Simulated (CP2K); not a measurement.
**PM3 run of SiH3O3 (SMILES O[Si](O)O)**

What is the vertical ionisation energy of SiH3O3 at PM3? 

The calculation is run with CP2K 2026.2.

2 further runs of the same task are left out: 1 that didn't finish, 1 set aside as unsound or not needed.

## (1) Starting point

SiH3O3 has 7 atoms, charge 0, and is taken as a doublet. As SMILES, `O[Si](O)O`. Geometry: relaxed at PBE0-D4/def2-TZVP. This is one conformer, not always the lowest.

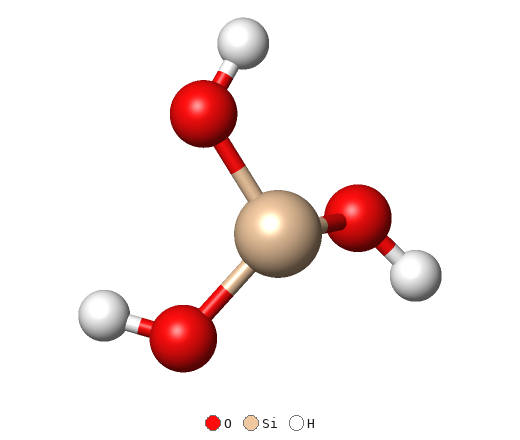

The structure, seen from a chosen angle (oxygen red, silicon light orange, hydrogen white).

## (2) The energy at PM3

File molecule.inp:

```
&global
   project molecule
   run_type ENERGY
   print_level MEDIUM
&end global

&force_eval
   method QUICKSTEP
   &dft
      charge 0
      multiplicity 2
      unrestricted_kohn_sham T
      # Quickstep
      &qs
         method PM3
         eps_default 1.0E-10
         &se
            &coulomb
               cutoff [angstrom] 50
               rc_range [angstrom] 0
            &end coulomb
            &exchange
               cutoff [angstrom] 50
               rc_range [angstrom] 0
            &end exchange
         &end se
      &end qs
      # no periodic images
      &poisson
         periodic NONE
         poisson_solver ANALYTIC
      &end poisson
      # self-consistent field
      &scf
         scf_guess ATOMIC
         eps_scf 1.0E-06
         max_scf 150
         added_mos 8
         &diagonalization
            algorithm STANDARD
         &end diagonalization
         &mixing
            method DIRECT_P_MIXING
            alpha 0.4
         &end mixing
      &end scf
      &print
         &moments
            periodic F
            reference COM
            max_moment 1
         &end moments
         &mo ON
            energies T
            occupation_numbers T
            ndigits 6
            &each
               qs_scf 0
            &end each
            add_last NUMERIC
         &end mo
         &hirshfeld OFF
         &end hirshfeld
      &end print
   &end dft
   &subsys
      &cell
         abc [angstrom] 19.3 18 19.4
         periodic NONE
      &end cell
      &coord
         O      8.780000     9.891300    10.071800
         Si     9.508800     8.414500    10.017600
         O     10.335800     8.024900    11.376000
         O     10.619700     8.496700     8.810700
         H      8.005900     9.975100    10.631600
         H     11.294100     8.072000    11.318200
         H     10.362300     8.981800     8.024000
      &end coord
   &end subsys
&end force_eval
```

The run is started by

```
$ OMP_NUM_THREADS=1 cp2k.psmp -i molecule.inp -o molecule.out
```

The log of the run:

```text
CP2K| version string:                                       CP2K version 2026.2
[...]
 GLOBAL| Method name                                                        CP2K
[...]
 GLOBAL| Run type                                                         ENERGY
[...]
 *** WARNING in qs_environment.F:2191 :: More ADDED_MOs requested for beta ***
 *** spin than available.                                                  ***
 *** WARNING in qs_environment.F:2210 :: More added MOs requested than     ***
 *** available. The full set of unoccupied MOs will be used. Use           ***
 *** 'ADDED_MOS -1' to always use all available MOs and to get rid of this ***
[...]
                             - Atoms:                                          7
[...]
                             - Spherical basis functions:                     19
[...]
 Number of electrons:                                                         13
[...]
     1 P_Mix/Diag. 0.40E+00    0.0     0.39524699       -31.8519921276 -3.19E+01
[...]
    17 DIIS/Diag.  0.14E-06    0.0     0.00000046       -36.8753515186 -3.98E-11
  *** SCF run converged in    17 steps ***
  Core-core repulsion energy [eV]:                           1423.01240964934595
  Core Hamiltonian energy [eV]:                             -1670.49605175269039
  Two-electron integral energy [eV]:                        -1511.89140583143899
  Electronic energy [eV]:                                   -2426.44175466840989
  Total energy [eV]:                                        -1003.42934501906416
  Atomic reference energy [eV]:                               994.26126796562301
  Heat of formation [kcal/mol]:                              -211.42089616825359
[...]
 SE_DIPOLE| Moment [Debye]          0.71412881      -0.34148056       0.53270262
 SE_DIPOLE| Derivative [a.u.]       0.00000000       0.00000000       0.00000000
 ENERGY| Total FORCE_EVAL ( QS ) energy [hartree]            -36.875351518636506
[...]
```

Run time: 0.42 s. Hardware: 1 thread of Arm Neoverse N1, shared host; peak memory 0.14 GiB.

## (3) The singlet cation

File qs.inp:

```
&GLOBAL
 PROJECT qs
 RUN_TYPE ENERGY
 PRINT_LEVEL MEDIUM
&END GLOBAL

&FORCE_EVAL
 METHOD Quickstep
 &DFT
  CHARGE 1
  &QS
   METHOD PM3
   EPS_DEFAULT 1.0E-10
   &SE
    &COULOMB
     CUTOFF [angstrom] 50
     RC_RANGE [angstrom] 0
    &END COULOMB
    &EXCHANGE
     CUTOFF [angstrom] 50
     RC_RANGE [angstrom] 0
    &END EXCHANGE
   &END SE
  &END QS
  &POISSON
   PERIODIC NONE
   POISSON_SOLVER ANALYTIC
  &END POISSON
  &SCF
   SCF_GUESS ATOMIC
   EPS_SCF 1.0E-06
   MAX_SCF 150
   ADDED_MOS 4
   &DIAGONALIZATION
    ALGORITHM STANDARD
   &END DIAGONALIZATION
   &MIXING
    METHOD DIRECT_P_MIXING
    ALPHA 0.4
   &END MIXING
  &END SCF
  &PRINT
   &MOMENTS
    PERIODIC F
    REFERENCE COM
    MAX_MOMENT 1
   &END MOMENTS
   &MO ON
    ENERGIES T
    OCCUPATION_NUMBERS T
    NDIGITS 6
    &EACH
     QS_SCF 0
    &END EACH
    ADD_LAST NUMERIC
   &END MO
   &HIRSHFELD OFF
   &END HIRSHFELD
  &END PRINT
 &END DFT
 &SUBSYS
  &CELL
   ABC 19.3 18 19.4
   PERIODIC NONE
  &END CELL
  &COORD
   O      8.780000     9.891300    10.071800
   Si     9.508800     8.414500    10.017600
   O     10.335800     8.024900    11.376000
   O     10.619700     8.496700     8.810700
   H      8.005900     9.975100    10.631600
   H     11.294100     8.072000    11.318200
   H     10.362300     8.981800     8.024000
  &END COORD
 &END SUBSYS
&END FORCE_EVAL
```

The run is started by

```
$ OMP_NUM_THREADS=1 cp2k.psmp -i qs.inp > qs.out 2>&1
```

The log of the run:

```text
CP2K| version string:                                       CP2K version 2026.2
[...]
 GLOBAL| Method name                                                        CP2K
[...]
 GLOBAL| Run type                                                         ENERGY
[...]
                             - Atoms:                                          7
[...]
                             - Spherical basis functions:                     19
[...]
 Number of electrons:                                                         24
[...]
     1 P_Mix/Diag. 0.40E+00    0.0     0.75394999       -31.2952736408 -3.13E+01
[...]
    16 DIIS/Diag.  0.19E-06    0.0     0.00000036       -36.6195564385 -1.88E-11
  *** SCF run converged in    16 steps ***
  Core-core repulsion energy [eV]:                           1423.01240964934595
  Core Hamiltonian energy [eV]:                             -1642.77752020238631
  Two-electron integral energy [eV]:                        -1553.40739270188010
  Electronic energy [eV]:                                   -2419.48121655332625
  Total energy [eV]:                                         -996.46880690398041
  Atomic reference energy [eV]:                               994.26126796562301
  Heat of formation [kcal/mol]:                               -50.90706131212747
[...]
 SE_DIPOLE| Moment [Debye]          2.98830233       1.61311961       0.95673353
 SE_DIPOLE| Derivative [a.u.]       0.00000000       0.00000000       0.00000000
 ENERGY| Total FORCE_EVAL ( QS ) energy [hartree]            -36.619556438468003
[...]
```

Run time: 0.4 s. Hardware: 1 thread of Arm Neoverse N1, shared host; peak memory 0.14 GiB.

## (4) What came out

At PM3:

| quantity | value |
| --- | --- |
| doublet SiH3O3: total energy | -36.87535 Eh |
| doublet SiH3O3: dipole moment | 0.95 D |
| doublet SiH3O3: HOMO energy (highest over α and β) | -7.05 eV |
| doublet SiH3O3: LUMO energy (lowest over α and β) | -0.75 eV |
| doublet SiH3O3: heat of formation | -211.4 kcal/mol |
| singlet cation: total energy | -36.61956 Eh |
| singlet cation: HOMO energy | -16.68 eV |
| singlet cation: LUMO energy | -6.87 eV |
| singlet cation: HOMO–LUMO gap | 9.81 eV |
| singlet cation: heat of formation | -50.9 kcal/mol |
| vertical ionisation energy (to the singlet cation) | 6.961 eV |

What this shows: Removing an electron at fixed nuclei costs 6.96 eV (161 kcal/mol). Only the singlet of the ionised species was computed; a triplet could lie lower.
